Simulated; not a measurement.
## Run report: BSiH$_{2}$F, geometry relaxation

BSiH$_{2}$F, computed with B3LYP/def2-SVP, RKS.

Figures and captions count atoms from 1; the log counts them from 0 in places.

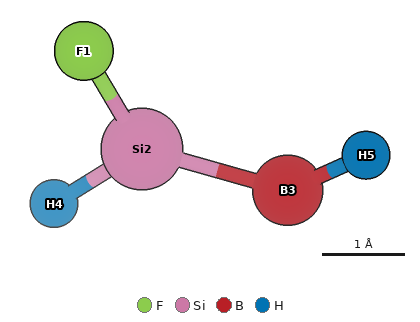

**Figure 1.** The starting structure (ball-and-stick view, seen at an oblique angle; atoms are numbered from 1 in the order of the input). Bond lengths as drawn: B–H 1.19 Å, B–Si 1.85 Å, F–Si 1.59 Å and H–Si 1.48 Å.

**Input**
```yaml
crystal:
  periodic: [false, false, false]
  atoms:
    - {symbol: F, position_ang: [-2.802200, -0.097000, 1.042600]}
    - {symbol: Si, position_ang: [-1.254200, -0.152100, 0.669600]}
    - {symbol: B, position_ang: [-0.400100, 0.469700, -0.853200]}
    - {symbol: H, position_ang: [-0.596000, -0.820500, 1.814600]}
    - {symbol: H, position_ang: [-0.786100, 1.014100, -1.834400]}
basis:
  gaussian:
    orbitals: def2-SVP
hamiltonian:
  xc: {name: B3LYP}
relax: {}
```

Launch command:
```bash
dft run molecule.yaml --threads 1 --pin off --max-ram 3480MiB --events-out events.jsonl --progress --plain --runs-dir runs
```

**The program's output**
```
The last accepted step is kept in runs//last_step.txt (removed where the run ends without a failure and the disk answers)
Functional definition: B3LYP
  name "B3LYP"
  parameter a0 = 0.2
  parameter ax = 0.72
  parameter ac = 0.81
  exchange = (1 - a0 - ax)*slater_x + ax*b88_x + a0*exact_x
  correlation = (1 - ac)*vwn_rpa_c + ac*lyp_c
579 factors; integrals over basis functions are off by at most 4.3e-4 eV
mean field evaluation 1: about -11293.7120 eV, gradient 3.1e1 eV
mean field evaluation 2: about -11291.9267 eV, gradient 4.5e1 eV
mean field evaluation 4: about -11295.7402 eV, gradient 1.1e0 eV
mean field evaluation 8: about -11295.7436 eV, gradient 8.1e-3 eV
mean field evaluation 16: about -11295.7436 eV, gradient 6.0e-5 eV
mean field -11295.74357642 eV, -415.1109199033 hartree, gradient 1.4e-5 eV, S^2 0.000000; 2 other end points of the search recorded, 0 dependent functions left out
the calculation of the forces begins
reference -11295.74377490 eV, -415.1109271974 hartree; 15, 15 occupied and 41, 41 virtual orbitals, 579 factors
relax step   1: F+E_penalty+E_count = -11295.74357642 eV  Δ(F+E_penalty+E_count) = +0.000e0 eV  max|allowed force component| = 2.743e0 eV/Å  Δτ_max = 0.0000 Å  (51 SCF iters, accepted)
these checks for a lower state are left out or cut short: starts, cluster_reference, orbital_swaps, neighbouring_geometries, increment
579 factors; integrals over basis functions are off by at most 4.5e-4 eV
mean field evaluation 32: about -11296.2769 eV, gradient 4.5e-4 eV
mean field -11296.27694095 eV, -415.1305206883 hartree, gradient 2.2e-5 eV, S^2 0.000000; 0 other end points of the search recorded, 0 dependent functions left out
the calculation of the forces begins
reference -11296.27714259 eV, -415.1305280984 hartree; 15, 15 occupied and 41, 41 virtual orbitals, 579 factors
relax step   2: F+E_penalty+E_count = -11296.27694095 eV  Δ(F+E_penalty+E_count) = -5.334e-1 eV  max|allowed force component| = 1.359e0 eV/Å  Δτ_max = 0.1957 Å  (30 SCF iters, accepted)
these checks for a lower state are left out or cut short: starts, cluster_reference, orbital_swaps, neighbouring_geometries, increment
579 factors; integrals over basis functions are off by at most 3.8e-4 eV
mean field -11296.40284284 eV, -415.1351474974 hartree, gradient 1.2e-5 eV, S^2 0.000000; 0 other end points of the search recorded, 0 dependent functions left out
the calculation of the forces begins
reference -11296.40304664 eV, -415.1351549870 hartree; 15, 15 occupied and 41, 41 virtual orbitals, 579 factors
relax step   3: F+E_penalty+E_count = -11296.40284284 eV  Δ(F+E_penalty+E_count) = -1.259e-1 eV  max|allowed force component| = 1.709e0 eV/Å  Δτ_max = 0.2000 Å  (34 SCF iters, accepted)
these checks for a lower state are left out or cut short: starts, cluster_reference, orbital_swaps, neighbouring_geometries, increment
579 factors; integrals over basis functions are off by at most 4.5e-4 eV
mean field -11296.48912414 eV, -415.1383182768 hartree, gradient 1.2e-5 eV, S^2 0.000000; 0 other end points of the search recorded, 0 dependent functions left out
the calculation of the forces begins
reference -11296.48932486 eV, -415.1383256531 hartree; 15, 15 occupied and 41, 41 virtual orbitals, 579 factors
relax step   4: F+E_penalty+E_count = -11296.48912414 eV  Δ(F+E_penalty+E_count) = -8.628e-2 eV  max|allowed force component| = 8.463e-1 eV/Å  Δτ_max = 0.1673 Å  (31 SCF iters, accepted)
these checks for a lower state are left out or cut short: starts, cluster_reference, orbital_swaps, neighbouring_geometries, increment
579 factors; integrals over basis functions are off by at most 4.0e-4 eV
mean field -11296.50814041 eV, -415.1390171117 hartree, gradient 5.1e-6 eV, S^2 0.000000; 0 other end points of the search recorded, 0 dependent functions left out
the calculation of the forces begins
reference -11296.50834274 eV, -415.1390245475 hartree; 15, 15 occupied and 41, 41 virtual orbitals, 579 factors
relax step   5: F+E_penalty+E_count = -11296.50814041 eV  Δ(F+E_penalty+E_count) = -1.902e-2 eV  max|allowed force component| = 7.068e-1 eV/Å  Δτ_max = 0.0947 Å  (31 SCF iters, accepted)
these checks for a lower state are left out or cut short: starts, cluster_reference, orbital_swaps, neighbouring_geometries, increment
579 factors; integrals over basis functions are off by at most 3.8e-4 eV
mean field -11296.52788703 eV, -415.1397427866 hartree, gradient 1.1e-5 eV, S^2 0.000000; 0 other end points of the search recorded, 0 dependent functions left out
the calculation of the forces begins
reference -11296.52808967 eV, -415.1397502336 hartree; 15, 15 occupied and 41, 41 virtual orbitals, 579 factors
relax step   6: F+E_penalty+E_count = -11296.52788703 eV  Δ(F+E_penalty+E_count) = -1.975e-2 eV  max|allowed force component| = 2.698e-1 eV/Å  Δτ_max = 0.0888 Å  (31 SCF iters, accepted)
these checks for a lower state are left out or cut short: starts, cluster_reference, orbital_swaps, neighbouring_geometries, increment
579 factors; integrals over basis functions are off by at most 3.7e-4 eV
mean field evaluation 64: about -11296.5332 eV, gradient 1.3e0 eV
mean field -11296.53586469 eV, -415.1400359602 hartree, gradient 1.1e-5 eV, S^2 0.000000; 0 other end points of the search recorded, 0 dependent functions left out
the calculation of the forces begins
reference -11296.53606735 eV, -415.1400434079 hartree; 15, 15 occupied and 41, 41 virtual orbitals, 579 factors
relax step   7: F+E_penalty+E_count = -11296.53586469 eV  Δ(F+E_penalty+E_count) = -7.978e-3 eV  max|allowed force component| = 1.087e-1 eV/Å  Δτ_max = 0.0265 Å  (30 SCF iters, accepted)
these checks for a lower state are left out or cut short: starts, cluster_reference, orbital_swaps, neighbouring_geometries, increment
579 factors; integrals over basis functions are off by at most 3.4e-4 eV
mean field -11296.54181651 eV, -415.1402546857 hartree, gradient 1.1e-5 eV, S^2 0.000000; 0 other end points of the search recorded, 0 dependent functions left out
the calculation of the forces begins
reference -11296.54201926 eV, -415.1402621366 hartree; 15, 15 occupied and 41, 41 virtual orbitals, 579 factors
relax step   8: F+E_penalty+E_count = -11296.54181651 eV  Δ(F+E_penalty+E_count) = -5.952e-3 eV  max|allowed force component| = 9.854e-2 eV/Å  Δτ_max = 0.0590 Å  (30 SCF iters, accepted)
these checks for a lower state are left out or cut short: starts, cluster_reference, orbital_swaps, neighbouring_geometries, increment
579 factors; integrals over basis functions are off by at most 3.3e-4 eV
mean field -11296.54363893 eV, -415.1403216585 hartree, gradient 1.1e-5 eV, S^2 0.000000; 0 other end points of the search recorded, 0 dependent functions left out
the calculation of the forces begins
reference -11296.54384153 eV, -415.1403291037 hartree; 15, 15 occupied and 41, 41 virtual orbitals, 579 factors
relax step   9: F+E_penalty+E_count = -11296.54363893 eV  Δ(F+E_penalty+E_count) = -1.822e-3 eV  max|allowed force component| = 3.101e-2 eV/Å  Δτ_max = 0.0154 Å  (30 SCF iters, accepted)
these checks for a lower state are left out or cut short: starts, cluster_reference, orbital_swaps, neighbouring_geometries, increment
579 factors; integrals over basis functions are off by at most 3.4e-4 eV
mean field -11296.54398648 eV, -415.1403344305 hartree, gradient 1.1e-5 eV, S^2 0.000000; 0 other end points of the search recorded, 0 dependent functions left out
the calculation of the forces begins
reference -11296.54418878 eV, -415.1403418651 hartree; 15, 15 occupied and 41, 41 virtual orbitals, 579 factors
relax step  10: F+E_penalty+E_count = -11296.54398648 eV  Δ(F+E_penalty+E_count) = -3.475e-4 eV  max|allowed force component| = 4.116e-2 eV/Å  Δτ_max = 0.0180 Å  (30 SCF iters, accepted)
these checks for a lower state are left out or cut short: starts, cluster_reference, orbital_swaps, neighbouring_geometries, increment
579 factors; integrals over basis functions are off by at most 3.4e-4 eV
mean field evaluation 96: about -11296.5441 eV, gradient 1.5e-5 eV
mean field -11296.54410260 eV, -415.1403386979 hartree, gradient 1.5e-5 eV, S^2 0.000000; 0 other end points of the search recorded, 0 dependent functions left out
the calculation of the forces begins
reference -11296.54430498 eV, -415.1403461352 hartree; 15, 15 occupied and 41, 41 virtual orbitals, 579 factors
relax step  11: F+E_penalty+E_count = -11296.54410260 eV  Δ(F+E_penalty+E_count) = -1.161e-4 eV  max|allowed force component| = 1.799e-2 eV/Å  Δτ_max = 0.0034 Å  (25 SCF iters, accepted)
these checks for a lower state are left out or cut short: starts, cluster_reference, orbital_swaps, neighbouring_geometries, increment
579 factors; integrals over basis functions are off by at most 3.4e-4 eV
mean field -11296.54411677 eV, -415.1403392186 hartree, gradient 1.7e-5 eV, S^2 0.000000; 0 other end points of the search recorded, 0 dependent functions left out
the calculation of the forces begins
reference -11296.54431913 eV, -415.1403466554 hartree; 15, 15 occupied and 41, 41 virtual orbitals, 579 factors
relax step  12: F+E_penalty+E_count = -11296.54411677 eV  Δ(F+E_penalty+E_count) = -1.417e-5 eV  max|allowed force component| = 4.171e-3 eV/Å  Δτ_max = 0.0020 Å  (24 SCF iters, accepted)
```

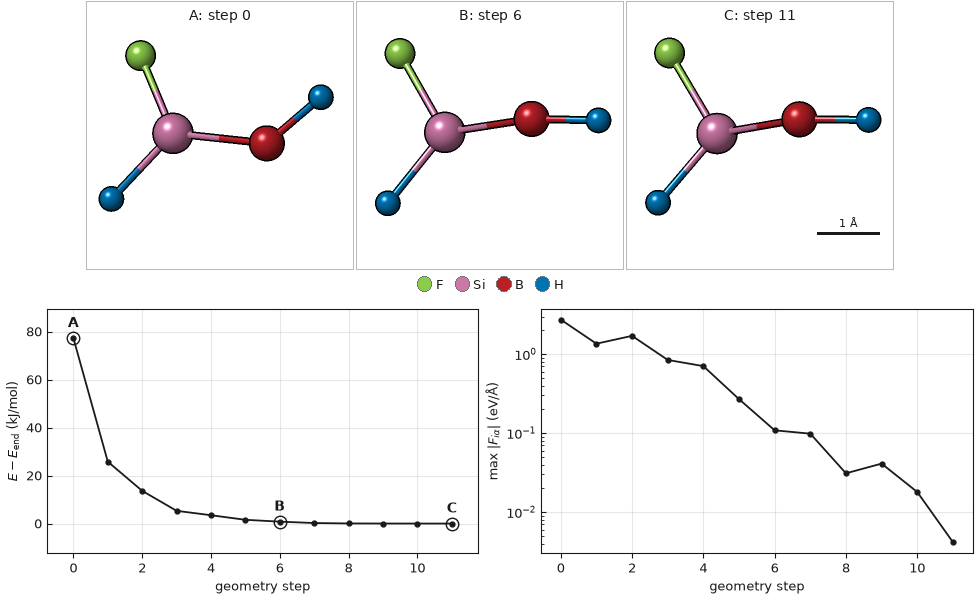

**Figure 2.** Frames of the relaxation (ball-and-stick view, seen at a tilt) above the curves, on which the letters mark them (the first geometry is step 0 here and step 1 in the log).

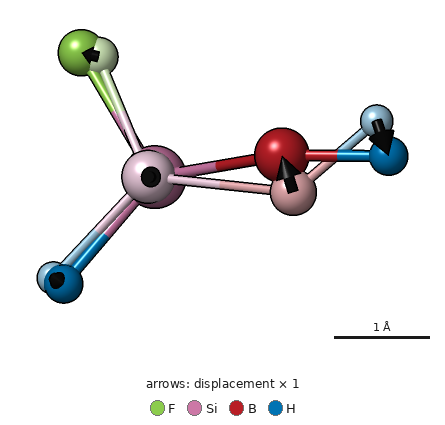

**Figure 3.** Start (faint) and end (solid) with the displacements as black arrows, at true length (ball-and-stick view, seen at a tilt). The two geometries are laid on each other by the best rigid fit. The largest moves after the best rigid fit, 0.41 Å, are those of B3 and H5. Largest moves by element: B 0.41 Å, H 0.41 Å, Si 0.25 Å, F 0.19 Å. Distances before and after: F1–Si2 1.593 → 1.633 Å, Si2–B3 1.853 → 1.864 Å, B3–H5 1.187 → 1.193 Å. Among the angles that change: Si2–B3–H5 133.1° → 154.8°, F1–Si2–B3 128.9° → 119.4°, B3–Si2–H4 125.6° → 119.5°. Over 11 geometry steps the energy falls by 77.2 kJ/mol. Largest force component: 2.7 eV/Å at the start, 0.0042 eV/Å at the end. (Atoms are counted from 1 in the order of the input.)

```
579 factors; integrals over basis functions are off by at most 3.4e-4 eV
mean field -11296.54411677 eV, -415.1403392186 hartree, gradient 1.7e-5 eV, S^2 0.000000; 1 other end points of the search recorded, 0 dependent functions left out
the calculation of the forces begins
reference -11296.54431913 eV, -415.1403466554 hartree; 15, 15 occupied and 41, 41 virtual orbitals, 579 factors
Total energy: -11296.54431913 eV, -415.1403466554 hartree
Atom 0 at    -2.873006    -0.119555     1.195723 Å, force    -0.000175    -0.000765     0.000672 eV/Å
Atom 1 at    -1.366940    -0.362608     0.613988 Å, force    -0.000286     0.002866    -0.004171 eV/Å
Atom 2 at    -0.745662     0.697069    -0.787987 Å, force    -0.000133    -0.001138     0.004065 eV/Å
Atom 3 at    -0.450283    -0.710163     1.727885 Å, force     0.000634    -0.000625     0.001509 eV/Å
Atom 4 at    -0.402709     0.909457    -1.910409 Å, force    -0.000041    -0.000338    -0.002075 eV/Å
Dipole moment:     0.241591    -0.085493    -0.151871 e Å
```

**Trajectory as extended XYZ (Å, eV, eV/Å), 12 frames, from step=1 to step=12**
```
5
Properties=species:S:1:pos:R:3:forces:R:3 step=1 energy=-11295.74358
F    -2.8022   -0.0970    1.0426   -1.2751   0.3124  -0.2263
Si   -1.2542   -0.1521    0.6696    2.7428  -0.5444   0.2313
B    -0.4001    0.4697   -0.8532   -2.6737   0.0814   0.6808
H    -0.5960   -0.8205    1.8146    0.0087   0.0076  -0.0175
H    -0.7861    1.0141   -1.8344    1.1974   0.1430  -0.6684
5
Properties=species:S:1:pos:R:3:forces:R:3 step=2 energy=-11296.27694
F    -2.8115   -0.1098    1.0726   -0.8085   0.1463  -0.0347
Si   -1.2448   -0.1809    0.7226    1.3451  -0.1738  -0.0820
B    -0.5726    0.4976   -0.8533   -1.3592   0.5663  -0.7167
H    -0.5699   -0.8450    1.8560    0.1093   0.0283  -0.0908
H    -0.6399    1.0524   -1.9587    0.7133  -0.5671   0.9242
5
Properties=species:S:1:pos:R:3:forces:R:3 step=3 energy=-11296.40284
F    -2.8256   -0.0732    1.1360    0.2804  -0.1575  -0.2386
Si   -1.2840   -0.3509    0.6248   -0.3413   0.1739   0.6208
B    -0.7454    0.5312   -0.8973   -0.3559  -0.4876   1.7089
H    -0.5028   -0.7408    1.8463   -0.0066   0.0005  -0.5431
H    -0.4808    1.0480   -1.8707    0.4234   0.4708  -1.5480
5
Properties=species:S:1:pos:R:3:forces:R:3 step=4 energy=-11296.48912
F    -2.8882   -0.1288    1.1207    0.8463  -0.0740  -0.0792
Si   -1.2830   -0.2069    0.7099   -0.5658  -0.0851   0.2325
B    -0.7607    0.5939   -0.8586    0.0143  -0.1188   0.1839
H    -0.4580   -0.8226    1.8084   -0.3097   0.2817  -0.4076
H    -0.4486    0.9786   -1.9412    0.0149  -0.0038   0.0703
5
Properties=species:S:1:pos:R:3:forces:R:3 step=5 energy=-11296.50814
F    -2.8724   -0.1187    1.1593    0.2105  -0.0419  -0.0577
Si   -1.3204   -0.2738    0.6603   -0.5005  -0.2175   0.4867
B    -0.7419    0.5745   -0.8256    0.0873   0.5153  -0.7068
H    -0.4668   -0.7491    1.7494    0.1273  -0.1261   0.1914
H    -0.4371    0.9813   -1.9042    0.0755  -0.1298   0.0864
5
Properties=species:S:1:pos:R:3:forces:R:3 step=6 energy=-11296.52789
F    -2.8778   -0.1330    1.1892   -0.0926  -0.0427   0.0978
Si   -1.3516   -0.2921    0.6471   -0.0837  -0.0845   0.0442
B    -0.7981    0.6432   -0.8272    0.2698   0.0792  -0.0274
H    -0.4416   -0.7367    1.7250   -0.0186   0.0265   0.0093
H    -0.3695    0.9328   -1.8949   -0.0749   0.0214  -0.1238
5
Properties=species:S:1:pos:R:3:forces:R:3 step=7 energy=-11296.53586
F    -2.8783   -0.1371    1.1974   -0.1087   0.0101   0.0600
Si   -1.3565   -0.2962    0.6448    0.0761  -0.0720  -0.0592
B    -0.7735    0.6516   -0.8223    0.0860   0.0491   0.0333
H    -0.4501   -0.7366    1.7286   -0.0152   0.0266   0.0010
H    -0.3802    0.9326   -1.9093   -0.0382  -0.0138  -0.0351
5
Properties=species:S:1:pos:R:3:forces:R:3 step=8 energy=-11296.54182
F    -2.8730   -0.1358    1.2209   -0.0985   0.0423  -0.0286
Si   -1.3754   -0.3428    0.6137    0.0706  -0.0467   0.0056
B    -0.7541    0.6882   -0.8022   -0.0117   0.0252   0.0502
H    -0.4572   -0.7087    1.7170    0.0524  -0.0095   0.0021
H    -0.3789    0.9132   -1.9101   -0.0128  -0.0114  -0.0293
5
Properties=species:S:1:pos:R:3:forces:R:3 step=9 energy=-11296.54364
F    -2.8762   -0.1285    1.2098   -0.0011   0.0197  -0.0266
Si   -1.3740   -0.3541    0.6124    0.0310  -0.0214   0.0206
B    -0.7480    0.6982   -0.7922   -0.0194  -0.0010   0.0204
H    -0.4506   -0.7083    1.7197   -0.0037   0.0040  -0.0147
H    -0.3898    0.9070   -1.9105   -0.0067  -0.0013   0.0002
5
Properties=species:S:1:pos:R:3:forces:R:3 step=10 energy=-11296.54399
F    -2.8717   -0.1209    1.1941    0.0048   0.0008  -0.0016
Si   -1.3638   -0.3595    0.6148   -0.0412   0.0064  -0.0249
B    -0.7445    0.7014   -0.7869    0.0013  -0.0136   0.0028
H    -0.4532   -0.7129    1.7288    0.0311  -0.0051   0.0295
H    -0.4054    0.9061   -1.9117    0.0041   0.0115  -0.0058
5
Properties=species:S:1:pos:R:3:forces:R:3 step=11 energy=-11296.54410
F    -2.8730   -0.1204    1.1954   -0.0050   0.0015   0.0027
Si   -1.3666   -0.3606    0.6140    0.0040  -0.0114   0.0140
B    -0.7457    0.6985   -0.7874    0.0070   0.0040  -0.0180
H    -0.4504   -0.7113    1.7279   -0.0044   0.0032  -0.0053
H    -0.4029    0.9080   -1.9108   -0.0015   0.0027   0.0067
5
Properties=species:S:1:pos:R:3:forces:R:3 step=12 energy=-11296.54412
F    -2.8730   -0.1196    1.1957   -0.0002  -0.0008   0.0007
Si   -1.3669   -0.3626    0.6140   -0.0003   0.0029  -0.0042
B    -0.7457    0.6971   -0.7880   -0.0001  -0.0011   0.0041
H    -0.4503   -0.7102    1.7279    0.0006  -0.0006   0.0015
H    -0.4027    0.9095   -1.9104    0.0000  -0.0003  -0.0021
```

**Summary**

| quantity | value |
| --- | --- |
| outcome | converged |
| total energy | −415.140347 hartree |
| basis functions | 56 |
| largest force | 0.005 eV/Å |
| SCF solution under orbital rotations | stable |
| dipole moment | 1.43 D |
| hardware | 1 thread of Intel Xeon @ 2.50GHz (Skylake/Cascade Lake), 32 GiB of memory available, shared host |
| wall time | 20 s |
| peak memory | 0.14 GiB |
